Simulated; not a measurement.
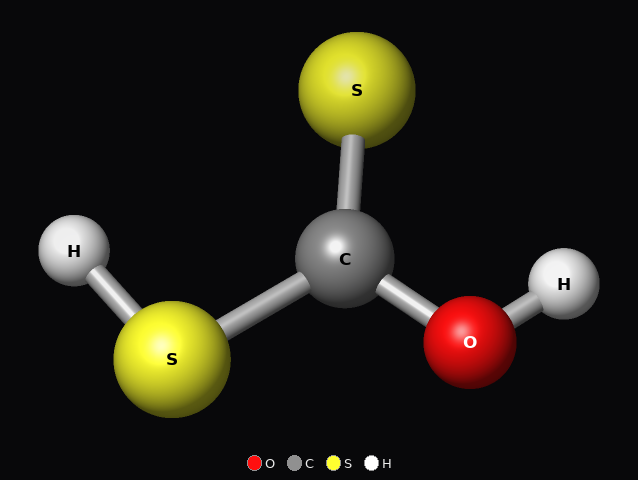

The computed structure is the end point of a PBE0-D4/def2-TZVP optimisation. No frequency run is at hand to confirm it as a minimum.

> Give the formula.

CH2OS2, 6 atoms: 1 carbon, 2 hydrogen, 1 oxygen and 2 sulfur.

> Which point group does it belong to?

Cs.

> Count the bonded pairs by element.

2 C–S, 1 C–O, 1 O–H, 1 S–H. Sticks follow a distance rule.

> How many sets of symmetry-equivalent atoms are there?

6: 1 O, 1 C, 1 S, 1 S, 1 H, 1 H.

Cost: the PBE0-D4/def2-TZVP run behind this (6 atoms in its input) took 26 s on 2 threads of Arm Neoverse V1. The host was shared, and the program was a development build.
